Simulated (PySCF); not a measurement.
**BSi₂PH₈O₂: NMR shielding calculation**

BSi₂PH₈O₂, computed with GIAO CAM-B3LYP/6-31G* NMR shielding, non-relativistic, gas phase (PySCF 2.14.0).

The geometry comes from this level: GFN2-xTB. It belongs to a series of runs on one base structure; here: CAM-B3LYP/6-31G*; damp 0.2. Figures and captions count atoms from 1; the log counts them from 0 in places.

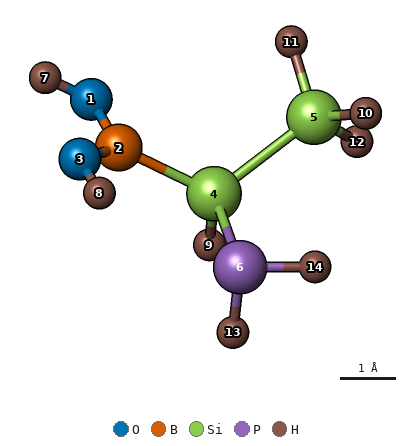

*The structure as given in the input (ball-and-stick view, seen at a tilt; atoms are numbered from 1 in the order of the input).*

Key numbers

| quantity | value |
| --- | --- |
| outcome | converged |
| total energy | −1100.408695 hartree |
| HOMO | −8.43 eV |
| LUMO | 0.55 eV |
| dipole moment | 0.93 D |
| isotropic shielding, O | 195.1 to 212.6 ppm |
| isotropic shielding, B | 83.8 ppm |
| isotropic shielding, Si | 489.7 to 501.3 ppm |
| isotropic shielding, P | 641.3 ppm |
| isotropic shielding, H | 26.9 to 31.7 ppm |
| hardware | 1 CPU thread, shared host |
| wall time | 20 s |
| peak memory | 0.64 GiB |

Settings noted for this run: CAM-B3LYP/6-31G*; damp 0.2.

Input file
```
{"job": {"kind": "nmr", "xc": "CAM-B3LYP", "basis": "6-31G*", "pop": true, "scf": {"damp": 0.2}}, "charge": 0, "multiplicity": 1}
O      1.676117    -1.775875    -0.823965
B      1.591163    -0.596191    -0.175233
O      2.716504    -0.120163     0.413542
Si    -0.186953     0.276561    -0.120132
Si    -1.984844    -0.936850     0.752776
P      0.126653     2.178032     1.113111
H      2.550195    -2.174832    -0.826337
H      2.655123     0.715109     0.878025
H     -0.633643     0.764006    -1.447701
H     -2.348703    -0.512262     2.110647
H     -1.701620    -2.371671     0.826511
H     -3.203690    -0.795428    -0.049465
H     -0.079232     3.053682     0.070083
H     -1.177748     2.295409     1.535997
```

The first line tells a small driver script what to run in PySCF; the rest is the geometry in Å.

Run as:
```bash
OMP_NUM_THREADS=1 python <driver script> task.json out
```

The program's output
```
damping 0.20 in the first 6 cycles
final grid: 112384 points
cycle   1  E = -1100.2647565606  dE =  4.995e-01  |g| = 8.450e-01  |ddm| = 3.266e+00
cycle   2  E = -1100.3318449567  dE = -6.709e-02  |g| = 6.517e-01  |ddm| = 9.856e-01
cycle   3  E = -1100.3650514351  dE = -3.321e-02  |g| = 4.967e-01  |ddm| = 7.089e-01
cycle   4  E = -1100.3829542809  dE = -1.790e-02  |g| = 3.812e-01  |ddm| = 5.200e-01
cycle   5  E = -1100.3938012939  dE = -1.085e-02  |g| = 2.911e-01  |ddm| = 4.003e-01
cycle   6  E = -1100.3865594527  dE =  7.242e-03  |g| = 3.534e-01  |ddm| = 3.813e-01
cycle   7  E = -1100.3773873787  dE =  9.172e-03  |g| = 4.225e-01  |ddm| = 4.562e-01
cycle   8  E = -1100.4086927688  dE = -3.131e-02  |g| = 3.332e-03  |ddm| = 2.431e-01
cycle   9  E = -1100.4086938119  dE = -1.043e-06  |g| = 2.608e-03  |ddm| = 3.926e-03
cycle  10  E = -1100.4086950421  dE = -1.230e-06  |g| = 3.153e-04  |ddm| = 1.693e-03
cycle  11  E = -1100.4086950659  dE = -2.384e-08  |g| = 8.013e-05  |ddm| = 3.882e-04
cycle  12  E = -1100.4086950682  dE = -2.268e-09  |g| = 1.566e-05  |ddm| = 1.457e-04
cycle  13  E = -1100.4086950683  dE = -1.028e-10  |g| = 3.280e-06  |ddm| = 3.152e-05
converged SCF energy = -1100.4086950683

GIAO shielding tensors (ppm)
atom      isotropic    diamagn.    paramagn.     s11        s22        s33       span
  0 O      212.592     386.535    -173.943    100.142    249.492    288.142    188.000
  1 B       83.788     198.445    -114.657     64.951     79.737    106.675     41.724
  2 O      195.100     391.286    -196.185     40.098    252.107    293.095    252.997
  3 Si     501.291     884.792    -383.501    473.103    490.609    540.161     67.057
  4 Si     489.737     881.836    -392.098    468.504    489.056    511.652     43.148
  5 P      641.273     968.713    -327.440    564.257    638.709    720.854    156.597
  6 H       27.937      26.859       1.078     23.082     23.421     37.308     14.225
  7 H       26.855      29.726      -2.871     20.091     27.185     33.289     13.198
  8 H       28.364      31.640      -3.276     24.384     26.728     33.980      9.596
  9 H       29.015      30.317      -1.302     25.204     27.850     33.990      8.786
 10 H       28.714      30.056      -1.342     24.833     27.046     34.262      9.429
 11 H       28.734      29.888      -1.153     25.484     26.415     34.304      8.819
 12 H       31.457      31.937      -0.480     26.064     28.370     39.937     13.874
 13 H       31.676      32.211      -0.535     25.495     29.940     39.593     14.098
```

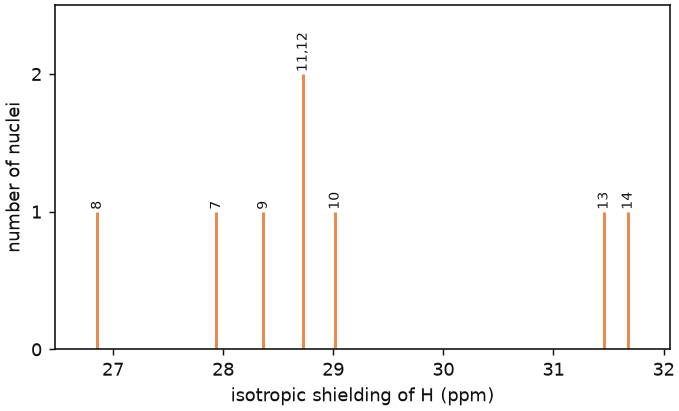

*Isotropic shieldings of the hydrogen nuclei in this fixed geometry, labelled by atom number; shielding grows to the right, so chemical shift grows to the left.*

The least shielded is H8 (26.9 ppm), the most shielded H14 (31.7 ppm).

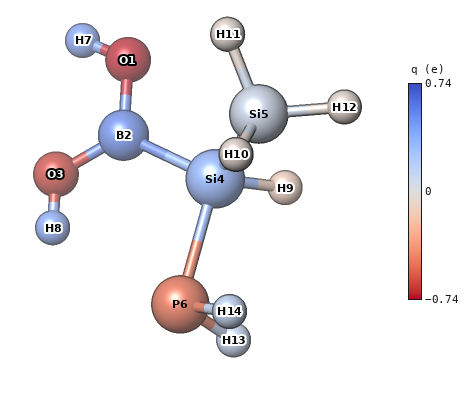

*ESP-fitted charges, as the colour of each atom (ball-and-stick view, seen at a tilt; atoms are numbered from 1 in the order of the input).*

By element: O −0.70 to −0.63, B +0.53, Si +0.07 to +0.34, P −0.48 and H −0.14 to +0.47 e.

Hardware: one thread of Arm Neoverse V1. The machine was shared with other jobs.
